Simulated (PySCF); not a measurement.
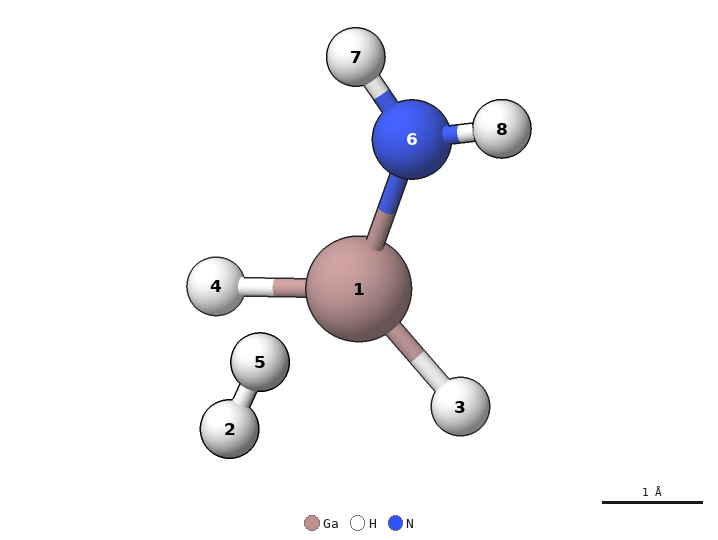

Computed geometry: PBE0-D4/def2-TZVP optimisation. No frequency run is at hand to confirm it as a minimum.

How are the neighbours of atom 6 arranged?

Answer. N6 has 3 neighbours (Ga1 at 1.81, H7 at 1.01, H8 at 1.01 Å); the arrangement is trigonal planar.

Describe the coordination of atom 1.

Answer. Ga1 has 3 neighbours (H3 at 1.56, H4 at 1.56, N6 at 1.81 Å); the arrangement is trigonal planar.

The PBE0-D4/def2-TZVP run behind this (8 atoms in its input) needed 94 s (wall time) on 4 threads of Arm Neoverse V1. The host was shared with other jobs.
